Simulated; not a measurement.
**Single-point calculation of BiMo$_{3}$**

The run: single-point calculation of BiMo$_{3}$ (P6₃/mmc, 8 atoms in the cell). Method and program: DFT, PBE, paw_fr, spin-orbit coupling.

The structure was made by swapping elements on the sites of another compound; it need not be a known phase. The run did not end well. Figures and captions count atoms from 1; the log counts them from 0 in places.

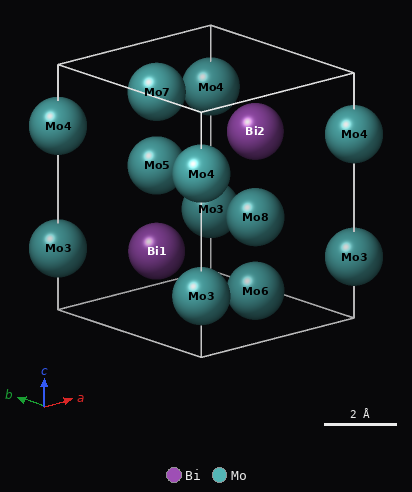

*The input geometry (spheres-only view of the cell of the calculation, seen at an oblique angle; atoms are numbered from 1 in the order of the input).*

**Input**
```yaml
crystal:
  lattice:
    - [4.7671840902, 0.0, 0.0]
    - [-2.3835920451, 4.1285025266, 0.0]
    - [0.0, 0.0, 7.9321455501]
  atoms:
    - { symbol: Bi, position: [0.3333333333, 0.6666666667, 0.25] }
    - { symbol: Bi, position: [0.6666666667, 0.3333333333, 0.75] }
    - { symbol: Mo, position: [0.0, 0.0, 0.25] }
    - { symbol: Mo, position: [0.0, 0.0, 0.75] }
    - { symbol: Mo, position: [0.3333333333, 0.6666666667, 0.599852295] }
    - { symbol: Mo, position: [0.6666666667, 0.3333333333, 0.099852295] }
    - { symbol: Mo, position: [0.3333333333, 0.6666666667, 0.900147705] }
    - { symbol: Mo, position: [0.6666666667, 0.3333333333, 0.400147705] }
kpoints:
  mp_grid: { grid: [12, 12, 6] }
hamiltonian:
  xc: pbe
  pseudopotentials: { kind: paw_fr }
scf:
  occupations: { method: gaussian, width: 0.1 }
output:
  forces: true
  eigenvalues: true
  stress: true
accuracy: medium
magnetization:
  noncollinear: true
  spin_orbit: true
```

Run as:
```bash
dft run input.yaml --threads 1 --pin off --max-ram 2560MiB --backend cpu --events-out ev --progress --plain --runs-dir out
```

**The program's output**
```
Engine: dft, x86_64-unknown-linux-gnu
Pseudopotentials: kind: paw_fr
Pseudopotential: Bi, paw_fr, valence charge 15, recommended cutoff 420 eV (normal), Bi.paw#standard-fr
Pseudopotential: Mo, paw_fr, valence charge 14, recommended cutoff 420 eV (normal), Mo.paw#standard-fr
Functional definition: PBE
  parameter kappa = 0.804
  parameter beta = 0.06672455060314922
  exchange = pbe_x(kappa = kappa, mu = beta*pi^2/3)
  correlation = pbe_c(beta = beta)
non-collinear run that drives no moment, with spin-orbit: no starting moment large enough to seed its density (crystal.atoms[].spin), no starting occupations that ask for one, no magnetisation constraint and no magnetic field, so the semilocal B_xc is pinned to zero
Crystal: 8 atoms, lattice volume = 156.115 Å³
Basis set: ecut = 420 eV, 3021 PW (Γ), exchange–correlation on 64×64×108 points (8 copies of the dense FFT grid, shifted against one another)
Bands: 138, of which v1, the nominal top of the filled ones, is band 114 counted from 1 (113 counted from 0)
Symmetry: 24 space group operations + 24 with time reversal
Magnetic group: BNS 194.264 (UNI 1494), of the structure as read, at distance tolerance 5.4e-5 Å
k-points: 76 of 864
Projection manifold: j_resolved (fully-relativistic pseudo-atomic orbitals)
Non-local potential: Bi, projectors of the file, l = 0: 2, l = 1: 4, l = 2: 4, l = 3: 4
Non-local potential: Mo, projectors of the file, l = 0: 3, l = 1: 4, l = 2: 4, l = 3: 2
PAW form: soft (Blöchl's): semilocal exchange-correlation on the pseudo side does not see the compensation charge
PAW one-centre angular grid: Bi, 590 points (default); XC on 96 Gauss nodes
PAW one-centre angular grid: Mo, 590 points (default); XC on 64 Gauss nodes
Initial density: superposition of atomic densities (chi_scale 0.1, normalization cell, long waves kept (reshape's long-wave potential 0.00 eV rms))
Initial wavefunctions: pseudopotential atomic-orbital guess
Functional: x = pbe(κ = 0.804, μ = 0.2195149727645171), c = pbe(β = 0.06672455060314922)
SCF iter   1: F=—  HF=-54614.004729 eV  |F-HF|=—  |Δ(HF+E_count)|=         —  Δρ=7.66e-2  dr2=1.14e1  dr2_m=0.00e0 (ungated)  ethr=3.10e-3  |M|=0.00e0 ∫|m|=0.00e0 μB  |m|>n=0.0e0 m-floor=0.0e0 τ_xc=0.0e0  β_m=0.30  ⟨swp⟩=5.7  Hψ=23445  notcnv=0
preconditioner: auto → Kerker (q_TF=auto, 2.589 Å⁻¹)  [metal: Δε(μ)=0.009 eV  Ē_g=8.927 eV  σ=0.100 eV  W_gap=0.05  n_scr=36 (ndim 8)  ℏωp=22.6 eV  f_vac=0.000  D(μ)=8.41/eV (n_scr^D=84)]
spin=Noncollinear: Kerker preconditioning applied to the charge; magnetization (m_x, m_y, m_z) channels mix plain (no charge-response kernel on spin).
SCF iter   2: F=—  HF=-54612.065707 eV  |F-HF|=—  |Δ(HF+E_count)|=    1.94e0  Δρ=5.23e-2  dr2=4.93e0  dr2_m=0.00e0 (ungated)  ethr=3.10e-3  |M|=0.00e0 ∫|m|=0.00e0 μB  |m|>n=0.0e0 m-floor=0.0e0 τ_xc=0.0e0  β_m=0.57  ⟨swp⟩=2.0  Hψ=7285  notcnv=0  defer=1016
SCF iter   3: F=—  HF=-54610.717398 eV  |F-HF|=—  |Δ(HF+E_count)|=    1.35e0  Δρ=2.22e-2  dr2=1.62e0  dr2_m=0.00e0 (ungated)  ethr=3.10e-3  |M|=0.00e0 ∫|m|=0.00e0 μB  |m|>n=0.0e0 m-floor=0.0e0 τ_xc=0.0e0  β_m=0.50  ⟨swp⟩=2.6  Hψ=9181  notcnv=0  defer=1018
SCF iter   4: F=—  HF=-54610.591105 eV  |F-HF|=—  |Δ(HF+E_count)|=   1.26e-1  Δρ=8.20e-3  dr2=1.09e-1  dr2_m=0.00e0 (ungated)  ethr=1.42e-3  |M|=0.00e0 ∫|m|=0.00e0 μB  |m|>n=0.0e0 m-floor=0.0e0 τ_xc=0.0e0  β_m=0.71  ⟨swp⟩=2.1  Hψ=6429  notcnv=0  defer=976
SCF iter   5: F=—  HF=-54610.588342 eV  |F-HF|=—  |Δ(HF+E_count)|=   2.76e-3  Δρ=2.53e-3  dr2=1.86e-2  dr2_m=0.00e0 (ungated)  ethr=9.59e-5  |M|=0.00e0 ∫|m|=0.00e0 μB  |m|>n=0.0e0 m-floor=0.0e0 τ_xc=0.0e0  β_m=0.80  ⟨swp⟩=2.0  Hψ=6346  notcnv=0  defer=976
SCF iter   6: F=—  HF=-54610.586932 eV  |F-HF|=—  |Δ(HF+E_count)|=   1.41e-3  Δρ=4.24e-4  dr2=2.77e-4  dr2_m=0.00e0 (ungated)  ethr=1.63e-5  |M|=0.00e0 ∫|m|=0.00e0 μB  |m|>n=0.0e0 m-floor=0.0e0 τ_xc=0.0e0  β_m=0.90  ⟨swp⟩=2.0  Hψ=5522  notcnv=0  defer=976
SCF iter   7: F=—  HF=-54610.586954 eV  |F-HF|=—  |Δ(HF+E_count)|=   2.21e-5  Δρ=9.83e-5  dr2=2.27e-5  dr2_m=0.00e0 (ungated)  ethr=2.43e-7  |M|=0.00e0 ∫|m|=0.00e0 μB  |m|>n=0.0e0 m-floor=0.0e0 τ_xc=0.0e0  β_m=0.94  ⟨swp⟩=2.0  Hψ=6543  notcnv=0  defer=976
```

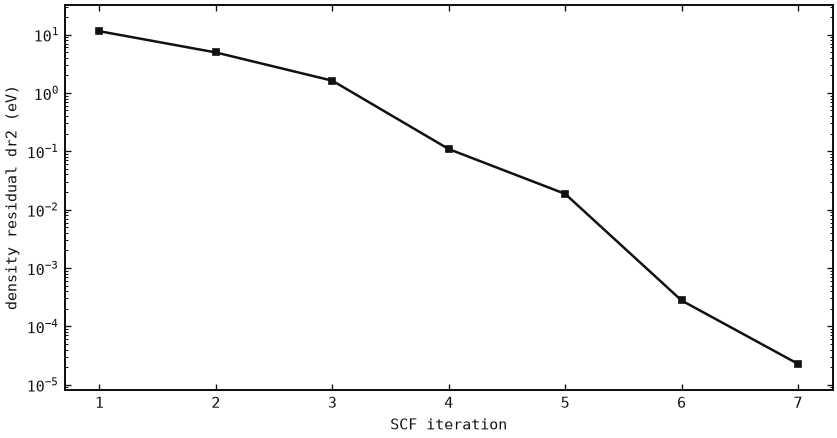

*Convergence of the self-consistent field: density residual dr2 against the SCF iteration.*

The run ended after 7 iterations.

**What the run reported**

| quantity | value |
| --- | --- |
| outcome | stopped at the time limit |
| space group (tolerance 0.01 Å) | P6₃/mmc (194) |
| hardware | 1 thread of AMD EPYC (Zen 3), 192 GiB of memory available, shared host |
| wall time | 4.4 min |
| peak memory | 2 GiB |

Settings chosen away from the usual ones: accuracy set to medium; hamiltonian.pseudopotentials set to {"kind": "paw_fr"}; magnetization set to {"noncollinear": true, "spin_orbit": true}; basis.ecutwfc removed. The run was cut off by its time limit, so the output is incomplete.
